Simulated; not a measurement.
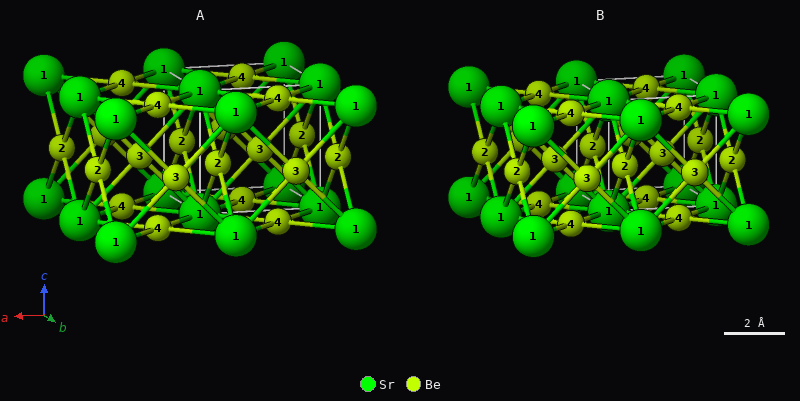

Two geometries of a crystal of SrBe3 (built on the Cu3Au (L1_2)_221 type) (coarse preliminary run), drawn at one scale. One is the start of a relaxation, the other its converged end. Style: ball-and-stick. Shown: the cell of the calculation, repeated 2 × 2 × 1 with one cell outlined, from a free direction.

Computed with an electronic-structure code, DFT PBE, scalar-relativistic, plane waves, PAW. Settings: plane-wave cutoff 420 eV; k-point mesh 4 × 4 × 4; occupations gaussian; smearing width 0.1 eV; no spin polarisation; cell and atoms relaxed; force threshold 0.04 eV/Å; at most 70 steps.

Question: Which of the two is the end point?

Answer: Structure A is the relaxed one. Case: Cu3Au (L1_2) type (Pm-3m, No. 221). The energy falls by 334 meV per atom in 4 accepted moves (5 points after the start). All forces vanish by symmetry, so only the cell relaxes. Pressure: 25.48 GPa at the start and 0.11 GPa at the end. At 1 point the geometry stayed and the basis and grid were re-selected for the new cell (energy shift of 1.6 meV per atom at most each time). No atom moves by more than 0.005 Å relative to the cell. The volume changes by +39.2 %, with a = b = c 3.782 → 4.222 Å (+11.6 %). Near-neighbour distances that change, for instance: Sr1–Be2 2.674 → 2.985 Å. The space group stays Pm-3m (No. 221). The run took 4.5 s on 1 thread of Arm Neoverse V1, on a shared host, peak memory 0.29 GiB.

Limits of the set-up: the k-point mesh is coarse for a cell with partly filled bands.
